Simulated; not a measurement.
**GaNH4: geometry relaxation**

The run: geometry relaxation of GaNH4. Method and program: RKS B3LYP-D4/def2-SVP.

The input holds or restrains some coordinates. It belongs to a series of runs on one base structure; here: pulled along the bonds that form and break, towards end B. Figures and captions count atoms from 1; the log counts them from 0 in places.

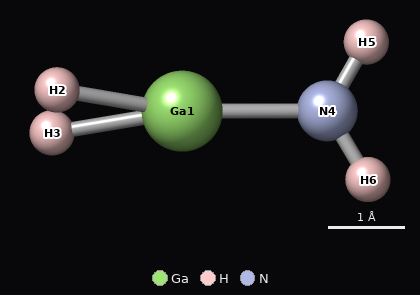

Figure 1. The starting structure (ball-and-stick view, seen on its broad side; atoms are numbered from 1 in the order of the input). Sticks mark near contacts. Bond lengths as drawn: Ga–H 1.77 Å, Ga–N 1.93 Å and H–N 1.06 Å.

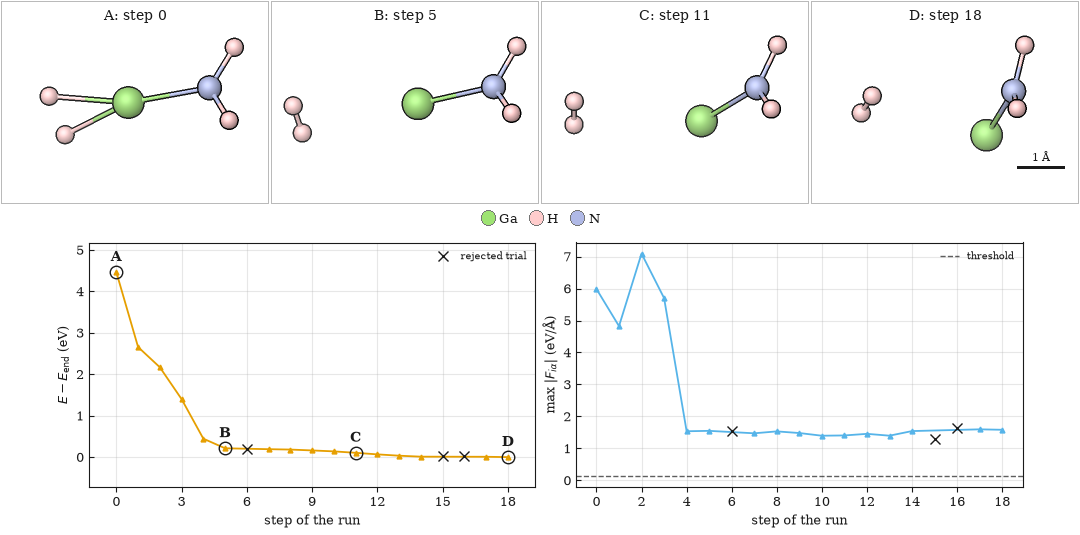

Figure 2. Frames of the restrained relaxation (ball-and-stick view, seen at a tilt) above the curves, on which the letters mark them (the first geometry is step 0 here and step 1 in the log).

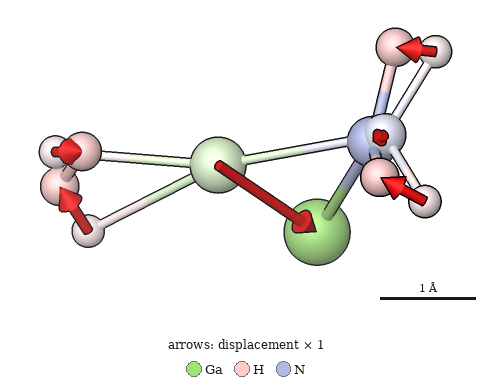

Figure 3. Start (faint) and end (solid) with the displacements as red arrows, at true length (ball-and-stick view, seen at a tilt). The two geometries are laid on each other by the best rigid fit. The atom that moves furthest after the best rigid fit is Ga1 (1.56 Å). By element the largest moves are Ga 1.56 Å, H 0.65 Å, N 0.20 Å. Among the contacts that change: Ga1–H2 1.770 → 2.776 Å, H2–H3 1.010 → 0.718 Å, Ga1–N4 1.930 → 1.887 Å, N4–H5 1.060 → 1.022 Å. New bonds form: H2–H3 (1.01 → 0.72 Å). Bonds break: Ga1–H2 (1.77 → 2.78 Å), Ga1–H3 (1.77 → 2.78 Å). Among the angles that change: H5–N4–H6 120.0° → 108.1°, Ga1–N4–H5 120.0° → 126.0°. After 18 geometry steps the energy has fallen by 4.466 eV. The largest force component goes from 6 to 1.6 eV/Å. The line search rejected the trial steps at points 6, 15, 16 (counted from 0) and went back. (Atoms are counted from 1 in the order of the input.)

The input that produced these results follows, with the program's output.

## Input
```yaml
crystal:
  periodic: [false, false, false]
  atoms:
    - { symbol: Ga, position_ang: [0.0, 0.0, 0.0] }
    - { symbol: H, position_ang: [1.2166, 0.0, 1.2856] }
    - { symbol: H, position_ang: [1.7216, 0.0, 0.4109] }
    - { symbol: "N", position_ang: [-1.6714, 0.0, -0.965] }
    - { symbol: H, position_ang: [-2.3403, -0.8164, -0.8664] }
    - { symbol: H, position_ang: [-1.9204, 0.8164, -1.5936] }
basis:
  gaussian: { orbitals: def2-SVP }
hamiltonian:
  xc: b3lyp
  dispersion: d4
relax:
  f_tol: 0.15
  max_steps: 25
  restrain:
    - { distance: [1, 2], at: 0.66, k: 30.0 }
    - { distance: [0, 1], at: 2.77, k: 30.0 }
    - { distance: [0, 2], at: 2.77, k: 30.0 }
```

Command:
```bash
dft run input.yaml --threads 1 --pin off --max-ram 2048MiB --backend cpu --events-out ev --progress --plain --runs-dir out
```

## The program's output
```
The last accepted step is kept in [file] (removed where the run ends without a failure and the disk answers)
Engine: dft, aarch64-unknown-linux-gnu
Functional definition: B3LYP
  parameter a0 = 0.2
  parameter ax = 0.72
  parameter ac = 0.81
  exchange = (1 - a0 - ax)*slater_x + ax*b88_x + a0*exact_x
  correlation = (1 - ac)*vwn_rpa_c + ac*lyp_c
722 factors; integrals over basis functions are off by at most 1.8e-4 eV
mean field evaluation 1: about -53912.3845 eV, gradient 6.5e1 eV
mean field evaluation 2: about -53821.1839 eV, gradient 1.4e2 eV
mean field evaluation 4: about -53916.7858 eV, gradient 3.7e1 eV
mean field evaluation 8: about -53921.7747 eV, gradient 4.3e-1 eV
mean field evaluation 16: about -53921.7750 eV, gradient 1.5e-5 eV
mean field -53921.77501439 eV, -1981.5886822872 hartree, gradient 1.5e-5 eV, S^2 0.000000; 1 other end points of the search recorded, 0 dependent functions left out
the calculation of the forces begins
reference -53921.77522416 eV, -1981.5886899959 hartree; 21, 21 occupied and 45, 45 virtual orbitals, 722 factors
relax step   1: F+E_penalty+E_count = -53921.88739439 eV  Δ(F+E_penalty+E_count) = +0.000e0 eV  max|allowed force component| = 5.986e0 eV/Å  E_restraint = 31.83908563 eV  max|allowed force component, restraints' pulls added| = 5.579e1 eV/Å  Δτ_max = 0.0000 Å  (62 SCF iters, accepted)
  distance H 1 - H 2 = 1.0100 Å
  distance Ga 0 - H 1 = 1.7700 Å
  distance Ga 0 - H 2 = 1.7700 Å
these checks for a lower state are left out or cut short: starts, cluster_reference, orbital_swaps, neighbouring_geometries, increment
722 factors; integrals over basis functions are off by at most 2.4e-4 eV
mean field evaluation 32: about -53919.8321 eV, gradient 1.7e-1 eV
mean field -53923.54004189 eV, -1981.6535458513 hartree, gradient 8.4e-5 eV, S^2 0.000000; 1 other end points of the search recorded, 0 dependent functions left out
[... from here on the field's lines of each further geometry are left out, up to the last ...]
relax step   2: F+E_penalty+E_count = -53923.69550437 eV  Δ(F+E_penalty+E_count) = -1.808e0 eV  max|allowed force component| = 4.825e0 eV/Å  E_restraint = 16.78354102 eV  max|allowed force component, restraints' pulls added| = 3.733e1 eV/Å  Δτ_max = 0.1903 Å  (50 SCF iters, accepted)
relax step   3: F+E_penalty+E_count = -53924.18408651 eV  Δ(F+E_penalty+E_count) = -4.886e-1 eV  max|allowed force component| = 7.093e0 eV/Å  E_restraint = 5.74916530 eV  max|allowed force component, restraints' pulls added| = 1.494e1 eV/Å  Δτ_max = 0.1909 Å  (27 SCF iters, accepted)
relax step   4: F+E_penalty+E_count = -53924.95281184 eV  Δ(F+E_penalty+E_count) = -7.687e-1 eV  max|allowed force component| = 5.702e0 eV/Å  E_restraint = 0.77179337 eV  max|allowed force component, restraints' pulls added| = 4.647e0 eV/Å  Δτ_max = 0.1948 Å  (28 SCF iters, accepted)
relax step   5: F+E_penalty+E_count = -53925.90775213 eV  Δ(F+E_penalty+E_count) = -9.549e-1 eV  max|allowed force component| = 1.537e0 eV/Å  E_restraint = 0.04900145 eV  max|allowed force component, restraints' pulls added| = 9.776e-1 eV/Å  Δτ_max = 0.1963 Å  (27 SCF iters, accepted)
relax step   6: F+E_penalty+E_count = -53926.14014523 eV  Δ(F+E_penalty+E_count) = -2.324e-1 eV  max|allowed force component| = 1.550e0 eV/Å  E_restraint = 0.05145302 eV  max|allowed force component, restraints' pulls added| = 3.844e-1 eV/Å  Δτ_max = 0.2000 Å  (29 SCF iters, accepted)
relax step   7: F+E_penalty+E_count = -53926.14825942 eV  Δ(F+E_penalty+E_count) = -8.114e-3 eV  max|allowed force component| = 1.547e0 eV/Å  E_restraint = 0.08539350 eV  max|allowed force component, restraints' pulls added| = 1.094e0 eV/Å  Δτ_max = 0.1938 Å  (30 SCF iters, rejected (line search))
relax step   8: F+E_penalty+E_count = -53926.16205347 eV  Δ(F+E_penalty+E_count) = -2.191e-2 eV  max|allowed force component| = 1.473e0 eV/Å  E_restraint = 0.05169790 eV  max|allowed force component, restraints' pulls added| = 2.614e-1 eV/Å  Δτ_max = 0.0673 Å  (28 SCF iters, accepted)
relax step   9: F+E_penalty+E_count = -53926.17095374 eV  Δ(F+E_penalty+E_count) = -8.900e-3 eV  max|allowed force component| = 1.533e0 eV/Å  E_restraint = 0.05136858 eV  max|allowed force component, restraints' pulls added| = 7.890e-2 eV/Å  Δτ_max = 0.1000 Å  (24 SCF iters, accepted)
relax step  10: F+E_penalty+E_count = -53926.19213041 eV  Δ(F+E_penalty+E_count) = -2.118e-2 eV  max|allowed force component| = 1.481e0 eV/Å  E_restraint = 0.06685395 eV  max|allowed force component, restraints' pulls added| = 6.001e-1 eV/Å  Δτ_max = 0.1490 Å  (28 SCF iters, accepted)
relax step  11: F+E_penalty+E_count = -53926.21479784 eV  Δ(F+E_penalty+E_count) = -2.267e-2 eV  max|allowed force component| = 1.398e0 eV/Å  E_restraint = 0.05470042 eV  max|allowed force component, restraints' pulls added| = 2.598e-1 eV/Å  Δτ_max = 0.2000 Å  (28 SCF iters, accepted)
relax step  12: F+E_penalty+E_count = -53926.24928599 eV  Δ(F+E_penalty+E_count) = -3.449e-2 eV  max|allowed force component| = 1.406e0 eV/Å  E_restraint = 0.05458839 eV  max|allowed force component, restraints' pulls added| = 1.896e-1 eV/Å  Δτ_max = 0.2000 Å  (28 SCF iters, accepted)
relax step  13: F+E_penalty+E_count = -53926.28689458 eV  Δ(F+E_penalty+E_count) = -3.761e-2 eV  max|allowed force component| = 1.456e0 eV/Å  E_restraint = 0.05277763 eV  max|allowed force component, restraints' pulls added| = 1.424e-1 eV/Å  Δτ_max = 0.2000 Å  (28 SCF iters, accepted)
relax step  14: F+E_penalty+E_count = -53926.31898841 eV  Δ(F+E_penalty+E_count) = -3.209e-2 eV  max|allowed force component| = 1.399e0 eV/Å  E_restraint = 0.06701397 eV  max|allowed force component, restraints' pulls added| = 7.550e-1 eV/Å  Δτ_max = 0.1932 Å  (29 SCF iters, accepted)
relax step  15: F+E_penalty+E_count = -53926.34255287 eV  Δ(F+E_penalty+E_count) = -2.356e-2 eV  max|allowed force component| = 1.543e0 eV/Å  E_restraint = 0.05179727 eV  max|allowed force component, restraints' pulls added| = 1.204e-1 eV/Å  Δτ_max = 0.2000 Å  (27 SCF iters, accepted)
relax step  16: F+E_penalty+E_count = -53926.32947545 eV  Δ(F+E_penalty+E_count) = +1.308e-2 eV  max|allowed force component| = 1.299e0 eV/Å  E_restraint = 0.08695739 eV  max|allowed force component, restraints' pulls added| = 1.257e0 eV/Å  Δτ_max = 0.1982 Å  (27 SCF iters, rejected (line search))
relax step  17: F+E_penalty+E_count = -53926.33773342 eV  Δ(F+E_penalty+E_count) = +4.819e-3 eV  max|allowed force component| = 1.640e0 eV/Å  E_restraint = 0.04773988 eV  max|allowed force component, restraints' pulls added| = 4.785e-1 eV/Å  Δτ_max = 0.0985 Å  (28 SCF iters, rejected (line search))
relax step  18: F+E_penalty+E_count = -53926.34515970 eV  Δ(F+E_penalty+E_count) = -2.607e-3 eV  max|allowed force component| = 1.597e0 eV/Å  E_restraint = 0.04952403 eV  max|allowed force component, restraints' pulls added| = 1.522e-1 eV/Å  Δτ_max = 0.0480 Å  (24 SCF iters, accepted)
the calculation of the forces begins
reference -53926.22162461 eV, -1981.7520921985 hartree; 21, 21 occupied and 45, 45 virtual orbitals, 722 factors
relax step  19: F+E_penalty+E_count = -53926.35332265 eV  Δ(F+E_penalty+E_count) = -8.163e-3 eV  max|allowed force component| = 1.583e0 eV/Å  E_restraint = 0.05180129 eV  max|allowed force component, restraints' pulls added| = 9.589e-2 eV/Å  Δτ_max = 0.0953 Å  (24 SCF iters, accepted)
  distance H 1 - H 2 = 0.7181 Å
  distance Ga 0 - H 1 = 2.7765 Å
  distance Ga 0 - H 2 = 2.7759 Å
722 factors; integrals over basis functions are off by at most 2.4e-4 eV
mean field evaluation 160: about -53926.2214 eV, gradient 1.4e-3 eV
mean field -53926.22141373 eV, -1981.7520844488 hartree, gradient 6.5e-5 eV, S^2 0.000000; 1 other end points of the search recorded, 0 dependent functions left out
the calculation of the forces begins
reference -53926.22162461 eV, -1981.7520921985 hartree; 21, 21 occupied and 45, 45 virtual orbitals, 722 factors
Total energy: -53926.35353353 eV, -1981.7569397618 hartree
Atom 0 at     0.214409    -0.641931    -1.424718 Å, force    -0.174153    -0.065256    -0.248466 eV/Å
Atom 1 at     0.841695     0.267723     1.122401 Å, force    -1.502806     0.555058     0.546931 eV/Å
Atom 2 at     1.499697     0.047827     0.937032 Å, force     1.583399    -0.469033    -0.298123 eV/Å
Atom 3 at    -1.495331    -0.027234    -0.913431 Å, force    -0.057806     0.055257     0.046442 eV/Å
Atom 4 at    -2.210901    -0.574915    -0.431047 Å, force     0.079588    -0.000940    -0.037200 eV/Å
Atom 5 at    -1.843470     0.928529    -1.018738 Å, force     0.071777    -0.075086    -0.009583 eV/Å
Dipole moment:    -0.179205     0.109151     0.161518 e Å
```

## Trajectory as extended XYZ (Å, eV, eV/Å), 19 frames, from step=1 to step=19
```
6
Properties=species:S:1:pos:R:3:forces:R:3 step=1 energy=-53921.88739
Ga    0.0000    0.0000    0.0000   -5.9859   0.0002  -3.4572
H     1.2166    0.0000    1.2856    5.6061   0.1027  -1.9798
H     1.7216    0.0000    0.4109    1.0872  -0.1028   5.8452
N    -1.6714    0.0000   -0.9650   -0.5638  -0.0004  -0.3254
H    -2.3403   -0.8164   -0.8664    0.3103   1.3625  -0.7032
H    -1.9204    0.8164   -1.5936   -0.4540  -1.3622   0.6204
6
Properties=species:S:1:pos:R:3:forces:R:3 step=2 energy=-53923.69550
Ga   -0.1648    0.0000   -0.0951   -0.9149   0.0001  -0.5286
H     1.3262    0.0005    1.3115    4.1857   0.0272  -2.4004
H     1.7988   -0.0005    0.4928    0.0138  -0.0272   4.8253
N    -1.6888    0.0000   -0.9751   -2.7598  -0.0001  -1.5933
H    -2.3413   -0.8121   -0.8699    0.0429   1.1524  -0.6802
H    -1.9239    0.8121   -1.5927   -0.5677  -1.1522   0.3772
6
Properties=species:S:1:pos:R:3:forces:R:3 step=3 energy=-53924.18409
Ga   -0.3301    0.0000   -0.1906    6.6166   0.0000   3.8200
H     1.4651    0.0000    1.3238    2.1380   0.0124  -1.2848
H     1.8789    0.0000    0.6070   -0.0438  -0.0124   2.4940
N    -1.7275    0.0000   -0.9974   -7.0925  -0.0001  -4.0948
H    -2.3475   -0.8064   -0.8766   -0.6547   0.5881  -0.7346
H    -1.9328    0.8064   -1.5948   -0.9635  -0.5881  -0.1998
6
Properties=species:S:1:pos:R:3:forces:R:3 step=4 energy=-53924.95281
Ga   -0.4093    0.0000   -0.2363    5.7015   0.0000   3.2917
H     1.6542    0.0002    1.3701   -0.1555   0.0081   1.5006
H     2.0136   -0.0002    0.7477    1.2219  -0.0081  -0.8849
N    -1.8396    0.0000   -1.0621   -3.9594   0.0001  -2.2858
H    -2.4135   -0.8053   -0.9153   -1.4390  -0.1416  -0.7506
H    -1.9994    0.8053   -1.6325   -1.3695   0.1415  -0.8710
6
Properties=species:S:1:pos:R:3:forces:R:3 step=5 energy=-53925.90775
Ga   -0.3760    0.0000   -0.2172    0.8937   0.0000   0.5158
H     1.8245    0.0076    1.4674   -0.4343   0.0389   1.5374
H     2.1830   -0.0076    0.8465    1.1144  -0.0389  -1.1447
N    -1.9425    0.0000   -1.1215    0.2179   0.0001   0.1258
H    -2.5463   -0.8035   -0.9969   -0.8140   0.3155  -0.6589
H    -2.1365    0.8035   -1.7067   -0.9777  -0.3156  -0.3755
6
Properties=species:S:1:pos:R:3:forces:R:3 step=6 energy=-53926.14014
Ga   -0.2433   -0.0912   -0.3359   -0.1950  -0.0751  -0.2826
H     1.8314    0.0338    1.5135   -0.6077   0.0794   1.5500
H     2.2351    0.0098    0.9225    1.1911  -0.0415  -1.1278
N    -1.9207   -0.0217   -1.1566    0.3393   0.0030   0.1759
H    -2.6407   -0.7188   -1.0057   -0.3813  -0.0384  -0.1371
H    -2.2557    0.7881   -1.6662   -0.3465   0.0726  -0.1783
6
Properties=species:S:1:pos:R:3:forces:R:3 step=7 energy=-53926.14826 accepted=F
Ga   -0.1359   -0.1816   -0.4696   -0.7375  -0.0467  -0.5343
H     1.8129    0.0617    1.5370   -0.8126   0.1370   1.5468
H     2.2580    0.0209    0.9792    1.2795  -0.0730  -1.1344
N    -1.9240    0.0039   -1.0997   -1.0936   0.0143  -0.4629
H    -2.6952   -0.7066   -1.0119    0.9038   0.7748  -0.0444
H    -2.3097    0.8016   -1.6636    0.4603  -0.8064   0.6291
6
Properties=species:S:1:pos:R:3:forces:R:3 step=8 energy=-53926.16205
Ga   -0.1972   -0.1104   -0.3676   -0.5731  -0.0487  -0.4513
H     1.8335    0.0605    1.5211   -0.6048   0.1858   1.4733
H     2.2498   -0.0126    0.9410    1.1657  -0.1412  -1.0431
N    -1.9365    0.0085   -1.0986   -0.1299  -0.0527  -0.0820
H    -2.6560   -0.7207   -1.0427    0.1217   0.1786  -0.0086
H    -2.2876    0.7747   -1.6816    0.0203  -0.1218   0.1117
6
Properties=species:S:1:pos:R:3:forces:R:3 step=9 energy=-53926.17095
Ga   -0.1560   -0.1557   -0.4467   -0.5528  -0.0685  -0.4863
H     1.8000    0.0789    1.5212   -0.7501   0.2410   1.5332
H     2.2386   -0.0086    0.9630    1.2636  -0.1803  -1.0930
N    -1.9216    0.0005   -1.1071   -0.0523  -0.0109  -0.0252
H    -2.6597   -0.7017   -1.0152    0.0566   0.0410   0.0212
H    -2.2952    0.7866   -1.6437    0.0350  -0.0222   0.0501
6
Properties=species:S:1:pos:R:3:forces:R:3 step=10 energy=-53926.19213
Ga   -0.0994   -0.2220   -0.5675   -0.5746  -0.0740  -0.5129
H     1.7408    0.1025    1.5146   -0.8778   0.2929   1.4812
H     2.2130   -0.0014    0.9875    1.3127  -0.2134  -1.0421
N    -1.9107    0.0071   -1.0822    0.2003  -0.0023   0.0022
H    -2.6498   -0.6870   -0.9803   -0.0610  -0.0637   0.0549
H    -2.2876    0.8008   -1.6006    0.0003   0.0606   0.0167
6
Properties=species:S:1:pos:R:3:forces:R:3 step=11 energy=-53926.21480
Ga   -0.0188   -0.3020   -0.7322   -0.4616  -0.1067  -0.5328
H     1.6198    0.1422    1.4803   -1.0509   0.4073   1.3906
H     2.1369   -0.0014    1.0081    1.3979  -0.3064  -0.9438
N    -1.8554   -0.0110   -1.0926    0.0916   0.0263   0.0326
H    -2.6161   -0.6592   -0.8891   -0.0129  -0.0587   0.0441
H    -2.2603    0.8313   -1.5031    0.0360   0.0382   0.0093
6
Properties=species:S:1:pos:R:3:forces:R:3 step=12 energy=-53926.24929
Ga    0.0544   -0.3873   -0.8976   -0.4295  -0.1031  -0.5066
H     1.4788    0.1651    1.4329   -1.1560   0.4183   1.2298
H     2.0386    0.0158    1.0112    1.4063  -0.3058  -0.8096
N    -1.7969   -0.0125   -1.0613    0.0170   0.0288   0.0222
H    -2.5627   -0.6375   -0.8002    0.0777   0.0051   0.0214
H    -2.2062    0.8564   -1.4135    0.0846  -0.0434   0.0429
6
Properties=species:S:1:pos:R:3:forces:R:3 step=13 energy=-53926.28689
Ga    0.1161   -0.4779   -1.0648   -0.3338  -0.0977  -0.4376
H     1.3046    0.1770    1.3650   -1.2936   0.3765   1.0877
H     1.9051    0.0477    0.9946    1.4564  -0.2624  -0.7168
N    -1.7190   -0.0145   -1.0192    0.0390   0.0140   0.0230
H    -2.4817   -0.6135   -0.6979    0.0615  -0.0099   0.0195
H    -2.1191    0.8811   -1.3062    0.0705  -0.0205   0.0242
6
Properties=species:S:1:pos:R:3:forces:R:3 step=14 energy=-53926.31899
Ga    0.1697   -0.5558   -1.2253   -0.5641   0.0305  -0.2610
H     1.1316    0.2035    1.2832   -1.3025   0.3859   0.8382
H     1.7667    0.0564    0.9763    1.3988  -0.2853  -0.5407
N    -1.6315    0.0071   -0.9143    0.3104  -0.1558  -0.1174
H    -2.3970   -0.6041   -0.6218    0.0910   0.0227   0.0342
H    -2.0335    0.8928   -1.2266    0.0663   0.0019   0.0466
6
Properties=species:S:1:pos:R:3:forces:R:3 step=15 energy=-53926.34255
Ga    0.1918   -0.5992   -1.3427   -0.1581  -0.0817  -0.2821
H     0.9657    0.2548    1.1840   -1.4651   0.5697   0.6754
H     1.6107    0.0344    0.9584    1.5428  -0.4764  -0.4072
N    -1.5428   -0.0080   -0.8944    0.0130  -0.0226  -0.0388
H    -2.2900   -0.5920   -0.5167    0.0372   0.0031   0.0252
H    -1.9292    0.9100   -1.1171    0.0302   0.0078   0.0275
6
Properties=species:S:1:pos:R:3:forces:R:3 step=16 energy=-53926.32947 accepted=F
Ga    0.2282   -0.6616   -1.4674   -0.1728  -0.0601  -0.2320
H     0.7964    0.2863    1.1036   -1.2218   0.4831   0.4021
H     1.4610    0.0455    0.9419    1.2987  -0.4051  -0.1731
N    -1.4877   -0.0521   -0.9675   -1.1109   0.7064   0.7346
H    -2.1814   -0.5667   -0.3759    0.7326   0.3324  -0.6074
H    -1.8105    0.9486   -0.9631    0.4742  -1.0566  -0.1242
6
Properties=species:S:1:pos:R:3:forces:R:3 step=17 energy=-53926.33773 accepted=F
Ga    0.2092   -0.6247   -1.3833   -0.0926  -0.1093  -0.3122
H     0.8914    0.2556    1.1514   -1.5642   0.5556   0.6445
H     1.5459    0.0507    0.9446    1.6396  -0.4625  -0.3809
N    -1.5277   -0.0370   -0.9573   -0.4785   0.2646   0.2657
H    -2.2401   -0.5759   -0.4444    0.3011   0.1409  -0.2087
H    -1.8725    0.9314   -1.0395    0.1945  -0.3894  -0.0085
6
Properties=species:S:1:pos:R:3:forces:R:3 step=18 energy=-53926.34516
Ga    0.2004   -0.6131   -1.3680   -0.1199  -0.0948  -0.2915
H     0.9264    0.2591    1.1652   -1.5205   0.5805   0.6522
H     1.5749    0.0394    0.9524    1.5972  -0.4885  -0.3890
N    -1.5298   -0.0204   -0.9170   -0.1522   0.0714   0.0442
H    -2.2643   -0.5842   -0.4822    0.1105   0.0318  -0.0341
H    -1.9015    0.9193   -1.0790    0.0850  -0.1004   0.0183
6
Properties=species:S:1:pos:R:3:forces:R:3 step=19 energy=-53926.35332
Ga    0.2144   -0.6419   -1.4247   -0.1742  -0.0653  -0.2485
H     0.8417    0.2677    1.1224   -1.5028   0.5551   0.5469
H     1.4997    0.0478    0.9370    1.5834  -0.4690  -0.2981
N    -1.4953   -0.0272   -0.9134   -0.0578   0.0553   0.0464
H    -2.2109   -0.5749   -0.4310    0.0796  -0.0009  -0.0372
H    -1.8435    0.9285   -1.0187    0.0718  -0.0751  -0.0096
```

## Summary

- outcome: converged under the restraints of the input
- total energy: −53926.3535 eV
- mean-field energy: −53926.2216 eV
- largest force (length of the vector) at the end, held atoms and coordinates included: 1.693 eV/Å
- hardware: 1 thread of Arm Neoverse V2, 24 GiB of memory available, shared host
- wall time: 32 s
- peak memory: 0.12 GiB
